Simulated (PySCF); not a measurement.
**C₆H₁₀BNO: density, localisation and related maps**

```xyz
19

C    -4.3864   -0.2793   -0.3322
C    -2.9760   -0.0113   -0.1243
C    -1.8125    0.2198    0.0527
C    -0.4055    0.4722    0.2633
B     0.4848   -0.8415   -0.1864
O     0.7561   -0.8652   -1.5842
N     1.8979   -0.4665    0.4646
C     2.8615    0.1473    0.5846
C     4.0569    0.9128    0.7499
H    -4.8921   -0.3966    0.6270
H    -4.5114   -1.1964   -0.9087
H    -4.8533    0.5430   -0.8758
H    -0.2483    0.7142    1.3188
H    -0.1093    1.3374   -0.3346
H     0.1714   -1.8650    0.3363
H     0.8685   -1.7491   -1.9257
H     4.5538    1.0082   -0.2155
H     4.7279    0.4193    1.4532
H     3.8064    1.9058    1.1239
```

Geometry: GFN2-xTB.

The calculation used PBE0/pcSseg-1, SCF density, gas phase, non-relativistic (PySCF 2.14.0).

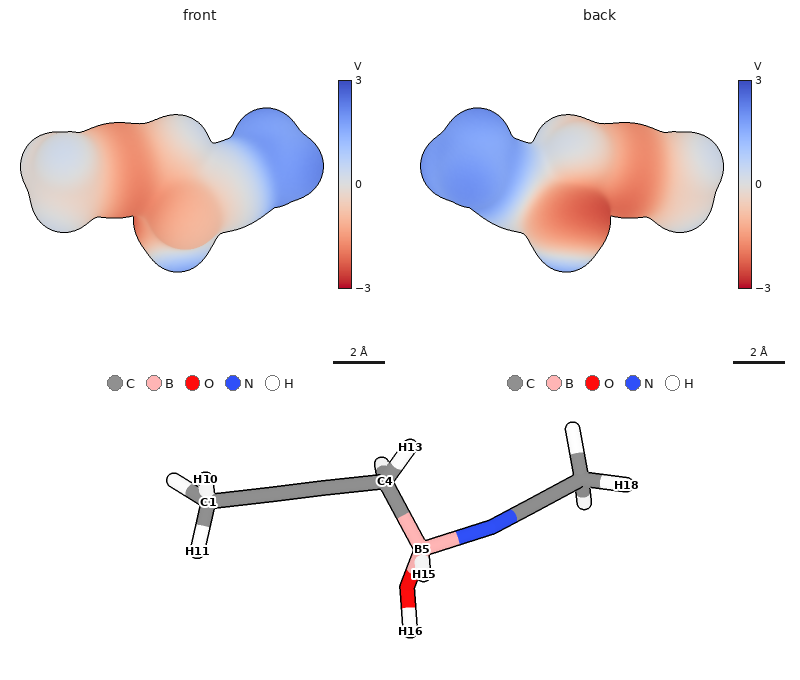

Figure 1. The molecular electrostatic potential painted on the density surface at 0.002 e/bohr³, seen from the front and from behind; red is negative and blue positive. The bare structure is drawn below in the same view.

Question: Which sites attract a positive test charge, and which a negative one?

Answer: A positive charge is drawn to the negative regions and a negative charge to the positive ones. The most negative region (about −2.4 V, or −55 kcal/mol for a unit charge) lies over O6, the most positive (about +2.1 V, or +48 kcal/mol for a unit charge) over H18 and H19. O6 is a likely acceptor of a hydrogen bond.

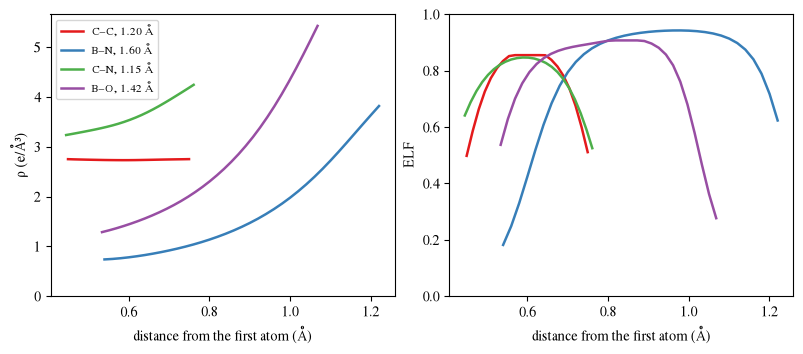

Figure 2. Total electron density and electron localisation function along straight lines between neighbouring atoms. The curves leave out the atomic cores.

Question: What kind of bonding do the profiles show?

Answer: C–C (1.20 Å): the density is about 2.7 e/Å³ at the midpoint; the ELF peaks at about 0.85 between the atoms (a multiple bond).
B–N (1.60 Å): ρ is about 1.1 e/Å³ halfway; the ELF peaks at about 0.95 between the atoms; a polar covalent bond.
C–N (1.15 Å): ρ at the midpoint is about 3.5 e/Å³; the ELF peaks at about 0.85 between the atoms; a multiple bond.
B–O (1.42 Å): ρ is about 1.8 e/Å³ halfway; the ELF peaks at about 0.90 between the atoms, as expected for a polar covalent bond.

Time and hardware: the PBE0/pcSseg-1 NMR shielding run behind this (19 atoms in its input) took 76 s of wall time on one thread of Arm Neoverse N1, with a peak memory of 0.89 GiB. The host was shared with other jobs.
